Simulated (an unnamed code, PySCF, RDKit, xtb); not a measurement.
# C3H10SeSi2: ranking a sample of isomers

Which of a sample of isomers of C3H10SeSi2 is the most stable in the gas at 298.15 K, and what are its properties? The sample is small against all isomers, and the most stable one of this formula need not be in it.

Plan: many cheap relaxations first (GFN2-xTB), then density-functional screening, relaxation at B3LYP-D3(BJ)/def2-SVP, vibrations (at GFN2-xTB) and a final energy. The numbers are computed, not measured.

### Step 1. Possible bonding patterns

Isomers were taken from a list of plausible structures; this is a sample, not all of them. That gives 14 candidates.

```tsv
label	SMILES	spin
c247	C=CC[Se][SiH2][SiH3]	singlet
c256	C[Se][C@H]1C[SiH2][SiH2]1	singlet
c275	[SeH][SiH2][SiH]1CCC1	singlet
c371	C[Se][SiH2]/C=C/[SiH3]	singlet
c428	C=C([SiH2][SiH3])[Se]C	singlet
c433	C=CC[SiH2][Se][SiH3]	singlet
c688	C=C[SiH2]C[Se][SiH3]	singlet
c771	C=C[Se][SiH2]C[SiH3]	singlet
c818	C=C([SiH2]C)[SiH2][SeH]	singlet
c918	C[Se][SiH2]/C=C\[SiH3]	singlet
c941	C=C([SiH3])[SiH2][Se]C	singlet
c953	C1C[Se][SiH2]C[SiH2]1	singlet
c961	C=C(C)[SiH2][Se][SiH3]	singlet
c973	[SiH3][Se][SiH2]C1CC1	singlet
```

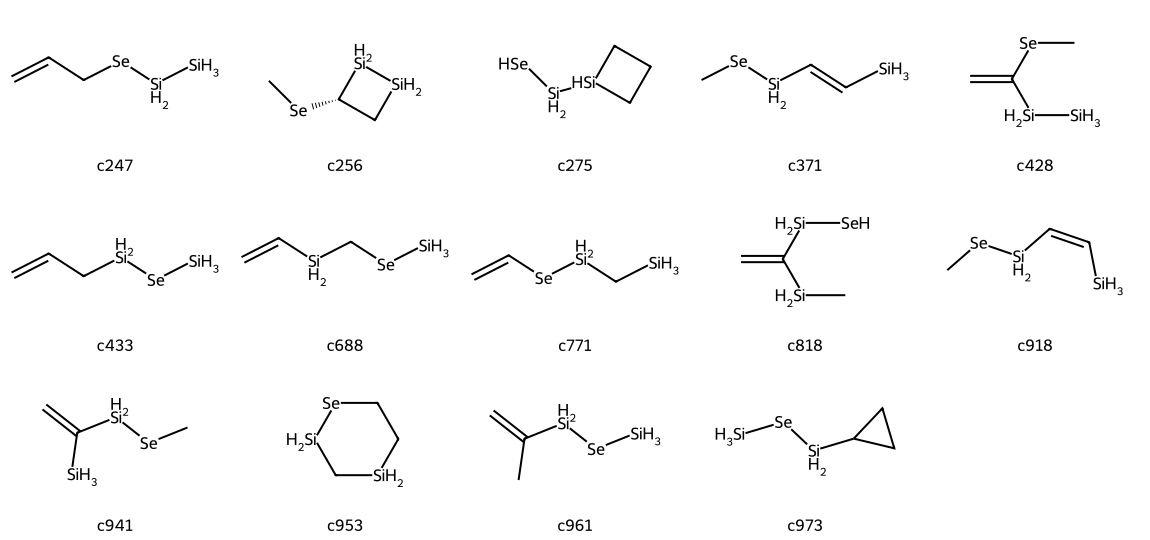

Structural formulas of the candidates.

Candidates are built by distance geometry, with a force field where one applies, in up to four conformers (letters a to d).

### Step 2. First filter: tight binding

All 51 starts are relaxed the same way. One of them, c433d (taken from a list of plausible isomers, embedded by distance geometry and UFF), in full:

start.xyz reads:

```xyz
16
c433d
C     -3.201336     1.109975    -0.836153
C     -3.016163     0.401942     0.256435
C     -1.857001    -0.487302     0.428466
Se     1.457471    -1.020940     1.026154
Si    -0.295137     0.495289     0.688043
Si     2.879388     0.676789     1.304787
H     -4.057909     1.764670    -0.958325
H     -2.470012     1.072737    -1.710892
H     -3.799258     0.459344     1.043124
H     -2.029042    -1.138182     1.314735
H     -1.750303    -1.184781    -0.476436
H      0.018522     1.292570    -0.466930
H     -0.419302     1.319237     1.899367
H      2.900445     1.576792     0.086904
H      2.490938     1.557923     2.433808
H      4.241686     0.196327     1.524193
```

Started as:

```
$ xtb start.xyz --gfn 2 --opt
```

Standard output, shortened:

```text
* xtb version 6.7.1
[...]
          :  # basis functions                  52          :
[...]
          :  # electrons                        36          :
[...]
          :  Hamiltonian                  GFN2-xTB          :
[...]
          :  net charge                          0          :
          :  unpaired electrons                  0          :
[...]
   *** convergence criteria satisfied after 15 iterations ***
[...]
   *** GEOMETRY OPTIMIZATION CONVERGED AFTER 22 ITERATIONS ***
[...]
   *** convergence criteria satisfied after 3 iterations ***
[...]
         ::                     SUMMARY                     ::
         :::::::::::::::::::::::::::::::::::::::::::::::::::::
         :: total energy             -18.175195929761 Eh    ::
         :: gradient norm              0.000638687857 Eh/a0 ::
         :: HOMO-LUMO gap              4.181487869903 eV    ::
         ::.................................................::
         :: SCC energy               -18.402792204862 Eh    ::
         :: -> isotropic ES            0.038639669666 Eh    ::
         :: -> anisotropic ES          0.003489942885 Eh    ::
         :: -> anisotropic XC          0.007519111372 Eh    ::
         :: -> dispersion             -0.012209270521 Eh    ::
         :: repulsion energy           0.227596275101 Eh    ::
         :: add. restraining           0.000000000000 Eh    ::
         :: total charge              -0.000000000000 e     ::
         :::::::::::::::::::::::::::::::::::::::::::::::::::::
[...]
        18        2.0000           -0.3750930             -10.2068 (HOMO)
        19                         -0.2214261              -6.0253 (LUMO)
[...]
          | TOTAL ENERGY              -18.175195929761 Eh   |
          | GRADIENT NORM               0.000638687857 Eh/α |
          | HOMO-LUMO GAP               4.181487869903 eV   |
           -------------------------------------------------
[...]
```

### Step 3. Distinct minima at GFN2-xTB

51 of the 51 relaxations converged; 3 ended on a minimum already found. 48 distinct structures remain, the lowest 22 here:

```tsv
label	start	SMILES after	spin	energy (kcal/mol)
c973a	drawn	[SiH3][Se][SiH2]C1CC1	singlet	0.0
c973c	drawn	[SiH3][Se][SiH2]C1CC1	singlet	0.3
c973b	drawn	[SiH3][Se][SiH2]C1CC1	singlet	0.6
c961b	drawn	C=C(C)[SiH2][Se][SiH3]	singlet	3.8
c961c	drawn	C=C(C)[SiH2][Se][SiH3]	singlet	4.3
c961d	drawn	C=C(C)[SiH2][Se][SiH3]	singlet	4.3
c433d	drawn	C=CC[SiH2][Se][SiH3]	singlet	5.6
c433c	drawn	C=CC[SiH2][Se][SiH3]	singlet	5.6
c433b	drawn	C=CC[SiH2][Se][SiH3]	singlet	5.7
c433a	drawn	C=CC[SiH2][Se][SiH3]	singlet	5.8
c953a	drawn	C1C[Se][SiH2]C[SiH2]1	singlet	10.9
c275d	drawn	[SeH][SiH2][SiH]1CCC1	singlet	27.9
c275c	drawn	[SeH][SiH2][SiH]1CCC1	singlet	28.0
c275b	drawn	[SeH][SiH2][SiH]1CCC1	singlet	28.6
c275a	drawn	[SeH][SiH2][SiH]1CCC1	singlet	28.7
c247b	drawn	C=CC[Se][SiH2][SiH3]	singlet	32.1
c247d	drawn	C=CC[Se][SiH2][SiH3]	singlet	32.2
c247a	drawn	C=CC[Se][SiH2][SiH3]	singlet	32.8
c247c	drawn	C=CC[Se][SiH2][SiH3]	singlet	33.0
c771d	drawn	C=C[Se][SiH2]C[SiH3]	singlet	33.1
c771c	drawn	C=C[Se][SiH2]C[SiH3]	singlet	33.4
c771a	drawn	C=C[Se][SiH2]C[SiH3]	singlet	33.4
```

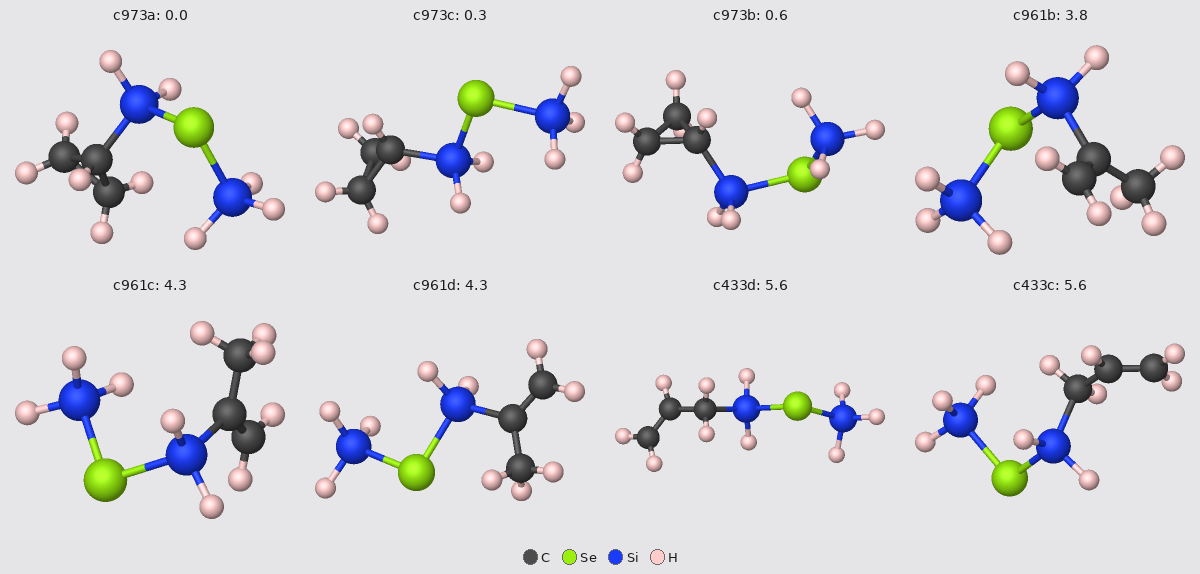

The 8 lowest minima that did not fall apart, with their GFN2-xTB energies in kcal/mol.

### Step 4. Single points on the low minima

A choice of the minima (the low ones first, few conformers of a pattern, up to a cap) and the lowest that fell apart get a single point at r2SCAN-D4/def2-SVP on the tight-binding geometry, and one at HF/STO-3G for comparison. The lowest singlets are also tried as triplets at the same geometry (label ending in t). Within 30 kcal/mol but not screened, among others: c973b, c961d, c433b, c433a, c275b, c275a. The first, c973a:

input.yaml reads:

```yaml
crystal:
  periodic: [false, false, false]
  atoms:
    - {symbol: C, position_ang: [1.391986, -0.869846, 0.589116]}
    - {symbol: C, position_ang: [0.633952, -1.909101, 1.369410]}
    - {symbol: C, position_ang: [1.932624, -1.393727, 1.889127]}
    - {symbol: Se, position_ang: [-0.352497, 1.222545, -1.484786]}
    - {symbol: Si, position_ang: [-1.916914, -0.438347, -1.415894]}
    - {symbol: Si, position_ang: [0.750796, 0.895398, 0.502115]}
    - {symbol: H, position_ang: [-1.241892, -1.726639, -1.540910]}
    - {symbol: H, position_ang: [-2.789539, -0.158140, -2.544845]}
    - {symbol: H, position_ang: [-2.613836, -0.351624, -0.135583]}
    - {symbol: H, position_ang: [-0.199874, 1.148418, 1.587162]}
    - {symbol: H, position_ang: [1.826323, 1.881605, 0.477382]}
    - {symbol: H, position_ang: [1.891550, -1.232063, -0.302379]}
    - {symbol: H, position_ang: [-0.272344, -1.612058, 1.876590]}
    - {symbol: H, position_ang: [0.597541, -2.915777, 0.979566]}
    - {symbol: H, position_ang: [1.915607, -0.739667, 2.747626]}
    - {symbol: H, position_ang: [2.794777, -2.043373, 1.859743]}
basis:
  gaussian: {orbitals: def2-SVP}
total_charge: 0
hamiltonian: {xc: r2scan, dispersion: d4}
scf: {lower_state_search: "off"}
```

Started as:

```
$ dft run input.yaml --threads 4 --pin off --max-ram 7830MiB --events-out events.jsonl --progress --plain --runs-dir runs
```

Standard output, shortened:

```text
Warning: RAYON_NUM_THREADS=4 ignored (pool sized by the plan → 4); use --threads N
Functional definition: r2SCAN
  name "r2SCAN"
[...]
1792 factors; their error is unknown
[...]
mean field -84360.56151605 eV, -3100.1934540723 hartree, gradient 3.9e-6 eV, S^2 0.000000; 0 other end points of the search recorded, 0 dependent functions left out
reference -84360.56152836 eV, -3100.1934545250 hartree; 45, 45 occupied and 115, 115 virtual orbitals, 1792 factors
Total energy: -84360.67998652 eV, -3100.1978077821 hartree
Checks for a lower state left out: stability, starts, cluster_reference, orbital_swaps, neighbouring_geometries, increment
```

It took 3.3 s on 4 threads of Arm Neoverse V1, shared host; peak memory 0.24 GiB.

Relative energies in kcal/mol, each column from its lowest structure that stays in one piece:

```tsv
label	SMILES	spin	GFN2-xTB	HF/STO-3G	r2SCAN-D4/def2-SVP
c953a	C1C[Se][SiH2]C[SiH2]1	singlet	10.9	0.0	0.0
c961b	C=C(C)[SiH2][Se][SiH3]	singlet	3.8	35.2	12.2
c961c	C=C(C)[SiH2][Se][SiH3]	singlet	4.3	36.2	14.6
c433c	C=CC[SiH2][Se][SiH3]	singlet	5.6	36.9	14.8
c433d	C=CC[SiH2][Se][SiH3]	singlet	5.6	36.7	14.8
c973a	[SiH3][Se][SiH2]C1CC1	singlet	0.0	30.7	16.3
c973c	[SiH3][Se][SiH2]C1CC1	singlet	0.3	31.9	18.6
c275c	[SeH][SiH2][SiH]1CCC1	singlet	28.0	28.6	25.8
c275d	[SeH][SiH2][SiH]1CCC1	singlet	27.9	28.6	25.8
c953at	C1C[Se][SiH2]C[SiH2]1	triplet	–	–	102.6
c961bt	C=C(C)[SiH2][Se][SiH3]	triplet	–	–	104.7
```

Measured from c953a, GFN2-xTB misplaces c973c by 29 kcal/mol against r2SCAN-D4/def2-SVP, so minima dropped on its energies alone could hide the lowest isomer.

### Step 5. Relaxing the best candidates

4 candidates are relaxed at B3LYP-D3(BJ)/def2-SVP (chosen among the lowest in one piece, one conformer a pattern). The first, c953a:

input.yaml reads:

```yaml
crystal:
  periodic: [false, false, false]
  atoms:
    - {symbol: C, position_ang: [-0.986052, -1.704594, 0.891141]}
    - {symbol: C, position_ang: [-0.988228, -0.390001, 1.651124]}
    - {symbol: C, position_ang: [1.774562, -0.569080, 0.026528]}
    - {symbol: Se, position_ang: [-1.085351, 1.215570, 0.489735]}
    - {symbol: Si, position_ang: [1.028903, 1.133716, -0.370274]}
    - {symbol: Si, position_ang: [0.554017, -2.011933, -0.201468]}
    - {symbol: H, position_ang: [-1.075522, -2.505505, 1.629208]}
    - {symbol: H, position_ang: [-1.887842, -1.752846, 0.278641]}
    - {symbol: H, position_ang: [-1.868918, -0.309452, 2.292468]}
    - {symbol: H, position_ang: [-0.098467, -0.275563, 2.271532]}
    - {symbol: H, position_ang: [1.823401, 2.206335, 0.237229]}
    - {symbol: H, position_ang: [0.897382, 1.336628, -1.811409]}
    - {symbol: H, position_ang: [2.141643, -0.567346, 1.052735]}
    - {symbol: H, position_ang: [2.645903, -0.723000, -0.605457]}
    - {symbol: H, position_ang: [1.197966, -3.260404, 0.226504]}
    - {symbol: H, position_ang: [0.158495, -2.099261, -1.611006]}
basis:
  gaussian:
    orbitals: def2-SVP
hamiltonian:
  xc: {name: B3LYP}
  dispersion: d3bj
relax:
  f_tol: 0.006
scf:
  lower_state_search: off
```

Started as:

```
$ dft run input.yaml --threads 4 --pin off --max-ram 7830MiB --events-out events.jsonl --progress --plain --runs-dir runs
```

Standard output, shortened:

```text
Warning: RAYON_NUM_THREADS=4 ignored (pool sized by the plan → 4); use --threads N
[...]
Functional definition: B3LYP
  name "B3LYP"
[...]
1710 factors; integrals over basis functions are off by at most 6.6e-4 eV
[...]
mean field -84366.80303352 eV, -3100.4228256089 hartree, gradient 5.8e-6 eV, S^2 0.000000; 0 other end points of the search recorded, 0 dependent functions left out
[...]
Atom 12 at     2.124835    -0.636513     1.055573 Å, force    -0.000674     0.000089    -0.000305 eV/Å
Atom 13 at     2.647264    -0.761259    -0.632079 Å, force    -0.000018    -0.000145    -0.000670 eV/Å
Atom 14 at     1.130767    -3.318655    -0.026995 Å, force     0.000161    -0.000066    -0.000027 eV/Å
Atom 15 at    -0.007309    -1.936031    -1.643315 Å, force     0.000283    -0.000176     0.000060 eV/Å
Dipole moment:     0.187542    -0.229040     0.246845 e Å
Checks for a lower state left out: stability, starts, cluster_reference, orbital_swaps, neighbouring_geometries, increment
```

It took 52 s on 4 threads of Arm Neoverse V1, shared host; peak memory 0.49 GiB.

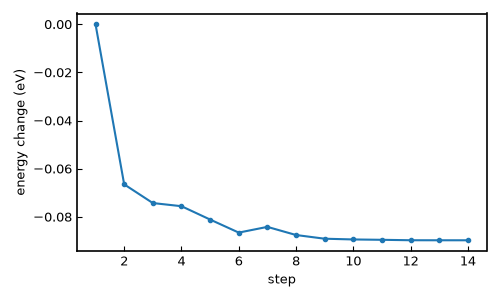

Energy along the run, all evaluated steps.

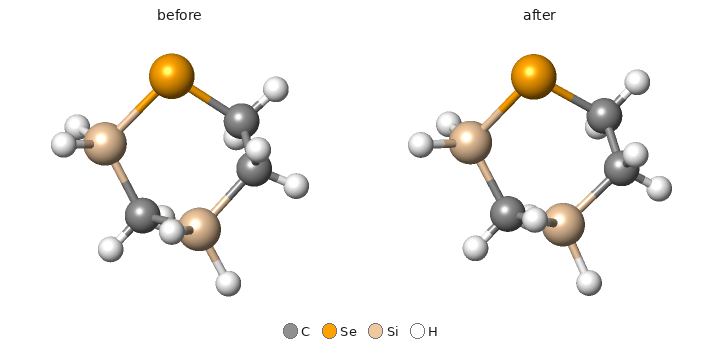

Before and after, at one scale.

After the run. Bond lengths: C1–C2 1.529 Å, C2–Se4 1.999 Å, C3–Si5 1.889 Å, Se4–Si5 2.307 Å, C1–Si6 1.908 Å, C3–Si6 1.891 Å, C1–H7 1.106 Å, C1–H8 1.103 Å, C2–H9 1.100 Å, C2–H10 1.099 Å, Si5–H11 1.494 Å, Si5–H12 1.490 Å, C3–H13 1.104 Å, C3–H14 1.103 Å, Si6–H15 1.495 Å, Si6–H16 1.491 Å. Some angles: C1–C2–Se4 113.8°, C2–C1–Si6 114.9°, C2–Se4–Si5 95.8°, C3–Si5–Se4 108.3°, Si5–C3–Si6 112.8°, C1–Si6–C3 108.7°, C1–C2–H9 111.8°, C1–C2–H10 112.0°, Se4–C2–H9 104.0°, Se4–C2–H10 107.7°.

### Step 6. After refinement

```tsv
label	spin	r2SCAN-D4/def2-SVP (kcal/mol)	B3LYP-D3(BJ)/def2-SVP, relaxed (kcal/mol)	time
c953a	singlet	0.0	0.0	52 s
c961b	singlet	12.2	8.3	65 s
c433c	singlet	14.8	10.9	2.6 min
c973a	singlet	16.3	16.2	38 s
```

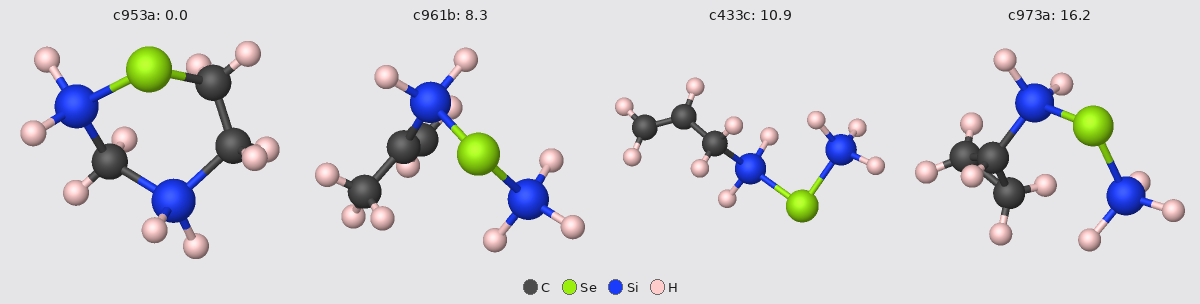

The relaxed structures, with energies at B3LYP-D3(BJ)/def2-SVP in kcal/mol.

### Step 7. Vibrations and thermal terms

The lowest few in one piece go on as finalists (c973a drops out). In this search the thermal terms come from GFN2-xTB at its own nearest minimum. The first, c953a:

start.xyz reads:

```xyz
16
c953a
C     -0.922305    -1.744687     1.009674
C     -1.040231    -0.335951     1.593011
C      1.766297    -0.600533     0.012378
Se    -1.180639     1.101324     0.210615
Si     1.060350     1.116243    -0.335728
Si     0.498676    -1.981147    -0.241140
H     -0.782944    -2.461274     1.839991
H     -1.866761    -2.024314     0.513875
H     -1.953490    -0.217073     2.193658
H     -0.191789    -0.089707     2.247298
H      1.807267     2.155410     0.434640
H      1.141904     1.457428    -1.784225
H      2.124835    -0.636513     1.055573
H      2.647264    -0.761259    -0.632079
H      1.130767    -3.318655    -0.026995
H     -0.007309    -1.936031    -1.643315
```

Started as:

```
$ xtb start.xyz --gfn 2 --ohess tight
```

Standard output, shortened:

```text
[...]
         ::                     SUMMARY                     ::
         :::::::::::::::::::::::::::::::::::::::::::::::::::::
         :: total energy             -18.166638743859 Eh    ::
         :: gradient norm              0.000260910599 Eh/a0 ::
         :: HOMO-LUMO gap              3.874479484277 eV    ::
         ::.................................................::
         :: SCC energy               -18.361115005550 Eh    ::
         :: -> isotropic ES            0.034632764152 Eh    ::
         :: -> anisotropic ES          0.003669577901 Eh    ::
         :: -> anisotropic XC          0.006790612160 Eh    ::
         :: -> dispersion             -0.014523169359 Eh    ::
         :: repulsion energy           0.194476261691 Eh    ::
         :: add. restraining           0.000000000000 Eh    ::
         :: total charge               0.000000000000 e     ::
         :::::::::::::::::::::::::::::::::::::::::::::::::::::
[...]
          | TOTAL ENERGY              -18.166638743875 Eh   |
          | TOTAL ENTHALPY            -18.041594380264 Eh   |
          | TOTAL FREE ENERGY         -18.086017873573 Eh   |
          | GRADIENT NORM               0.000260782623 Eh/α |
[...]
```

### Step 8. Zero-point energy and free-energy terms

As xtb prints them, at 298.15 K, with its own treatment of low modes:

```tsv
label	SMILES	spin	lowest mode (cm⁻¹)	zero-point (kcal/mol)	G − E (kcal/mol)
c953a	C1C[Se][SiH2]C[SiH2]1	singlet	21	72.2	50.6
c961b	C=C(C)[SiH2][Se][SiH3]	singlet	24	69.4	45.7
c433c	C=CC[SiH2][Se][SiH3]	singlet	21	69.3	45.5
```

### Step 9. The final energy

Each finalist gets a single point at CCSD(T)/def2-SVP + MP2/def2-TZVPP - MP2/def2-SVP.

c953a, CCSD(T)/def2-SVP:

input.yaml reads:

```yaml
crystal:
  periodic: [false, false, false]
  atoms:
    - {symbol: C, position_ang: [-0.922305, -1.744687, 1.009674]}
    - {symbol: C, position_ang: [-1.040231, -0.335951, 1.593011]}
    - {symbol: C, position_ang: [1.766297, -0.600533, 0.012378]}
    - {symbol: Se, position_ang: [-1.180639, 1.101324, 0.210615]}
    - {symbol: Si, position_ang: [1.060350, 1.116243, -0.335728]}
    - {symbol: Si, position_ang: [0.498676, -1.981147, -0.241140]}
    - {symbol: H, position_ang: [-0.782944, -2.461274, 1.839991]}
    - {symbol: H, position_ang: [-1.866761, -2.024314, 0.513875]}
    - {symbol: H, position_ang: [-1.953490, -0.217073, 2.193658]}
    - {symbol: H, position_ang: [-0.191789, -0.089707, 2.247298]}
    - {symbol: H, position_ang: [1.807267, 2.155410, 0.434640]}
    - {symbol: H, position_ang: [1.141904, 1.457428, -1.784225]}
    - {symbol: H, position_ang: [2.124835, -0.636513, 1.055573]}
    - {symbol: H, position_ang: [2.647264, -0.761259, -0.632079]}
    - {symbol: H, position_ang: [1.130767, -3.318655, -0.026995]}
    - {symbol: H, position_ang: [-0.007309, -1.936031, -1.643315]}
basis:
  gaussian:
    orbitals: def2-SVP
magnetization:
  spin_polarized: false
correlation:
  method: ccsd_t
  frozen_orbitals: {H: 0, C: 1, Si: 5, Se: 9}
```

Started as:

```
$ dft run input.yaml --threads 4 --pin off --max-ram 7830MiB --events-out events.jsonl --progress --plain --runs-dir runs
```

Standard output, shortened:

```text
Warning: RAYON_NUM_THREADS=4 ignored (pool sized by the plan → 4); use --threads N
Functional definition: HF
  name "HF"
[...]
1597 factors; integrals over basis functions are off by at most 1.2e-3 eV
[...]
mean field -84263.02731801 eV, -3096.6091384054 hartree, gradient 1.5e-6 eV, S^2 0.000000; 0 other end points of the search recorded, 0 dependent functions left out
22 core orbitals not correlated: weight in the atoms' cores, before any rotation towards them, 1.000 or more for the frozen orbitals, at most 0.000 for the correlated occupied ones
reference -84263.02731801 eV, -3096.6091384054 hartree; 23, 23 occupied and 115, 115 virtual orbitals, 1597 factors
second order -23.35236773 eV of doubles, -0.00000000 eV of singles
cycle   1  -24.45322738 eV  change    -1.1e0 eV  update   1.1e-1
[...]
cycle   8  -25.25993442 eV  change   -2.9e-5 eV  update   4.1e-5
perturbative correction -0.80758723 eV, -0.0296782832 hartree
Total energy: -84289.09483965 eV, -3097.5671021567 hartree
```

It took 48 s on 4 threads of Arm Neoverse V1, shared host; peak memory 1.5 GiB.

### Step 10. c953a at MP2/def2-TZVPP

input.yaml: that of step 9 with these lines changed.

```diff
@@ -21,7 +21,5 @@
   gaussian:
-    orbitals: def2-SVP
-magnetization:
-  spin_polarized: false
+    orbitals: def2-TZVPP
 correlation:
-  method: ccsd_t
+  method: mp2
   frozen_orbitals: {H: 0, C: 1, Si: 5, Se: 9}
```

Started as:

```
$ dft run input.yaml --threads 4 --pin off --max-ram 7830MiB --events-out events.jsonl --progress --plain --runs-dir runs
```

Standard output, shortened:

```text
Warning: RAYON_NUM_THREADS=4 ignored (pool sized by the plan → 4); use --threads N
[... 2 set-up lines as earlier in the session ...]
[...]
2135 factors; integrals over basis functions are off by at most 1.1e-3 eV
[...]
mean field -84280.24069248 eV, -3097.2417182495 hartree, gradient 1.5e-6 eV, S^2 0.000000; 0 other end points of the search recorded, 0 dependent functions left out
22 core orbitals not correlated: weight in the atoms' cores, before any rotation towards them, 1.000 or more for the frozen orbitals, at most 0.000 for the correlated occupied ones
reference -84280.24069248 eV, -3097.2417182495 hartree; 23, 23 occupied and 320, 320 virtual orbitals, 2135 factors
second order -28.33652346 eV of doubles, -0.00000000 eV of singles
Total energy: -84308.57721593 eV, -3098.2830662794 hartree
```

Wall time 15 s (4 threads of Arm Neoverse V1, shared host); peak memory 1.5 GiB.

[end of part 1 of 2]
